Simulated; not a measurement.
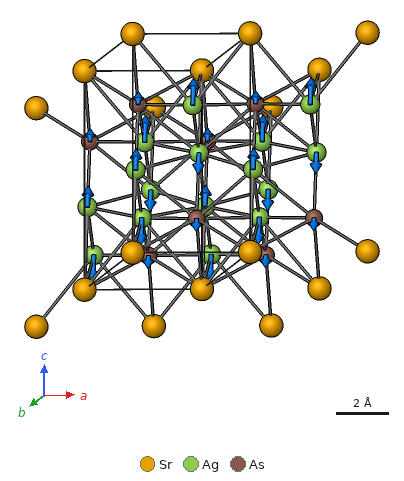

This is a relaxation of solid SrAg₄As₂ (a generated structure, set up in R-3m). The starting structure is drawn; blue arrows show the displacements (the part carried along by the change of the cell is left out), 10 times their true length.

Style: ball-and-stick. Shown: the cell of the calculation, repeated 2 × 2 × 1 with one cell outlined, from a free direction.

The calculation used DFT, PAW plane waves, PBE.

The input:
```yaml
crystal:
  lattice:
    - [4.589552, 0.0, 0.0]
    - [-2.294776, 3.974671, 0.0]
    - [0.0, -2.649778, 8.07751]
  atoms:
    - { symbol: Sr, position: [0.0, 0.0, 0.0] }
    - { symbol: Ag, position: [0.14193, 0.28386, 0.42579] }
    - { symbol: Ag, position: [0.85807, 0.71614, 0.57421] }
    - { symbol: Ag, position: [0.43502, 0.87004, 0.30506] }
    - { symbol: Ag, position: [0.56498, 0.12996, 0.69494] }
    - { symbol: As, position: [0.25457, 0.50914, 0.76371] }
    - { symbol: As, position: [0.74543, 0.49086, 0.23629] }
  symmetry: { tolerance: 0.0003 }
kpoints:
  mp_grid: { grid: [5, 5, 5], shift: [0, 0, 0] }
magnetization:
  spin_polarized: false
scf:
  occupations: { method: fermi_dirac }
hamiltonian:
  pseudopotentials: { kind: paw }
  xc: pbe
basis:
  ecutwfc: 420
output:
  forces: true
  stress: true
  eigenvalues: true
  write_density: true
  write_potential: true
  elf: true
  volumetric_format: npy
relax:
  max_steps: 40
  cell: {}
```

Command:
```bash
dft run input.yaml --threads 1 --pin off --max-ram 2560MiB --backend cpu --events-out ev --progress --plain --runs-dir out
```

Which element moves most?

Silver: up to 0.12 Å, against 0.06 Å for arsenic.

Describe the change and its energy.

The largest moves relative to the cell, 0.12 Å, are those of Ag4 and Ag5. Ag5 goes along [1 2 3]. By element the largest moves are Ag 0.12 Å, As 0.06 Å. Sr stays in place. The drawn cell changes as follows: a = b 4.590 → 4.614 Å (+0.5 %), c 8.501 → 8.546 Å (+0.5 %); the volume changes by +1.6 %. Among the contacts that change: Sr1–Ag2 3.439 → 3.549 Å, Ag2–Ag4 2.824 → 2.917 Å, Ag2–As7 3.060 → 3.153 Å, Sr1–Ag4 3.618 → 3.559 Å. The space group stays R-3m (No. 166). The energy falls by 10.2 meV per atom in 4 accepted moves (5 points after the start). Largest force component: 0.24 eV/Å at the start, 0.003 eV/Å at the end. Pressure: 1.64 GPa at the start and 0.02 GPa at the end. At 1 point the geometry stayed and the basis and grid were re-selected for the new cell (energy shift of 0.1 meV per atom at most each time). The run took 93 s on 1 thread of Arm Neoverse V1 (shared host), peak memory 0.51 GiB.
